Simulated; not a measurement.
## Electronic structure of BClFH₃OSi in real space

Input

```
crystal:
  periodic: [false, false, false]
  atoms:
    - { symbol: O, position_ang: [-0.2803, -0.1481, 1.8169] }
    - { symbol: Si, position_ang: [0.5315, -0.4203, 0.3548] }
    - { symbol: B, position_ang: [-0.5739, 0.1094, -1.1844] }
    - { symbol: F, position_ang: [-0.8415, -0.8622, -2.1659] }
    - { symbol: Cl, position_ang: [-1.0851, 1.8511, -1.3699] }
    - { symbol: H, position_ang: [-0.3521, 0.9004, 1.873] }
    - { symbol: H, position_ang: [1.8183, 0.3493, 0.3585] }
    - { symbol: H, position_ang: [0.8752, -1.8368, 0.2613] }
basis:
  gaussian:
    orbitals: cc-pVDZ
hamiltonian:
  xc: pbe0
  dispersion: d4
output:
  orbitals: {}
```

Launched as:

```sh
python bclfh3osi.py
```

Level of theory: SCF PBE0, Gaussian basis.

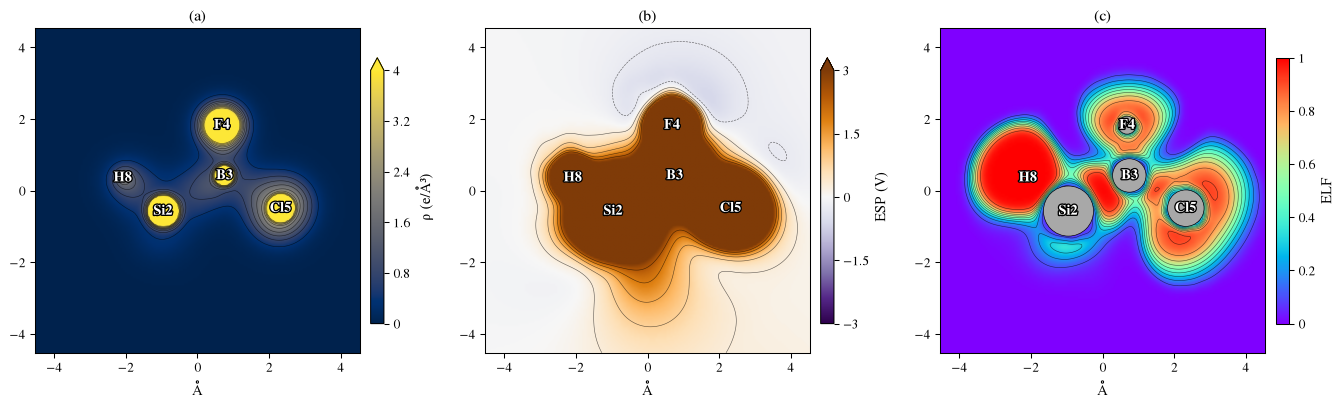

Figure 1. (a) total electron density; (b) molecular electrostatic potential; (c) electron localisation function on the plane of atoms B3, Si2 and H8. Grey discs cover the atomic cores in the ELF map.

Describe what can be read from this map.

Answer. The plane passes through Si, B, F, Cl and H nuclei. B–F (1.41 Å): ρ is about 1.7 e/Å³ halfway; the ELF peaks at about 0.85 between the atoms: a shared but strongly polarised pair. B–Cl (1.82 Å): ρ at the midpoint is about 1.2 e/Å³; the ELF peaks at about 0.90 between the atoms; a polar covalent bond. Si–B (1.97 Å): ρ is about 0.86 e/Å³ halfway; the ELF peaks at about 1 between the atoms; localised, covalent bonding. Si–H (1.46 Å): the density is about 0.79 e/Å³ at the midpoint; the ELF climbs to about 1 towards the hydrogen, as it does in any bond to H. The ELF also peaks beside Cl5 and F4, away from the bonds: lone-pair regions. In this plane, outside the dense part of the molecule, the potential is most negative (−0.6 V) near F4.

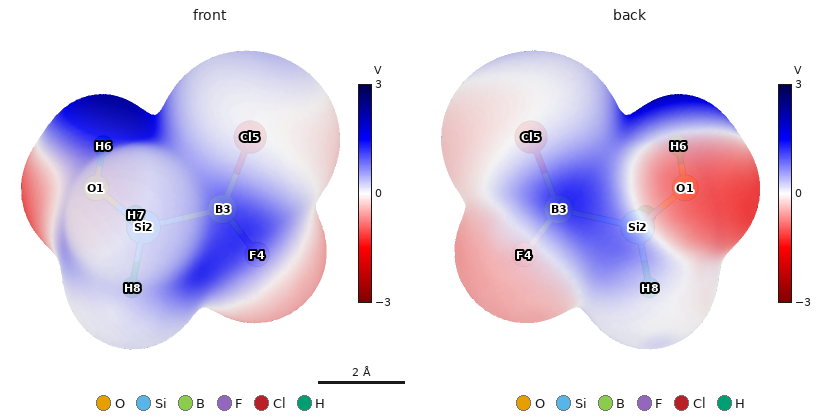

Figure 2. The molecular electrostatic potential painted on the density surface at 0.001 e/bohr³, seen from the front and from behind; red is negative and blue positive.

Describe the electrostatic potential map.

Answer. The most negative region (about −1.2 V) lies over O1, the most positive (about +2.2 V) over H6. O1 is a likely acceptor of a hydrogen bond.

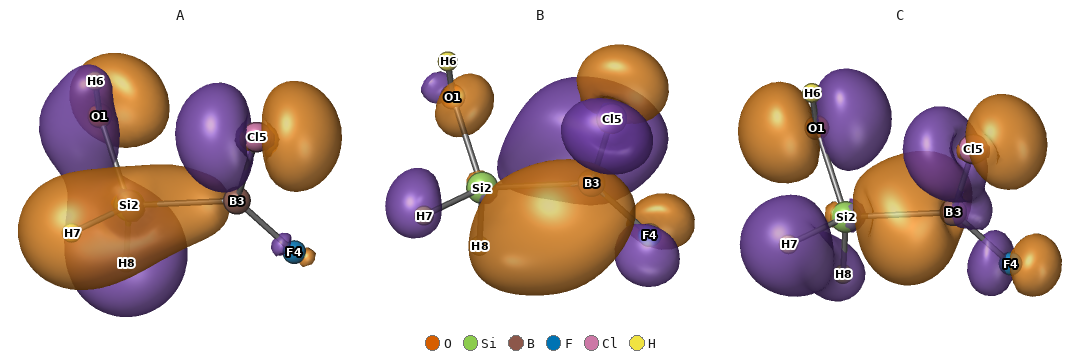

Figure 3. Three frontier orbitals at ±0.1 Å⁻³ᐟ² (orange and purple are the two phases), in no order.

Which picture is the HOMO−1, the HOMO and the LUMO?

Answer. A is the HOMO−1 (−9.24 eV). Its weight (Hirshfeld) is mainly on O1 (about 25 %), Si2 (about 20 %), Cl5 (about 20 %), H7 (about 15 %) and H8 (about 15 %). C is the HOMO (−8.25 eV). Its weight (Hirshfeld) is mainly on O1 (about 35 %), Si2 (about 20 %), B3 (about 20 %), Cl5 (about 15 %), H7 (about 5 %) and F4 (about 5 %). B is the LUMO (−2.18 eV). Its weight (Hirshfeld) is mainly on B3 (about 50 %), Si2 (about 20 %), Cl5 (about 15 %) and F4 (about 10 %).

What is the HOMO–LUMO gap?

Answer. 6.07 eV between the orbital energies.

Cost: the run behind this (8 atoms in its input) took 3.5 s of wall time on one thread of Arm Neoverse V1. The host was shared with other jobs. The program was a development build.
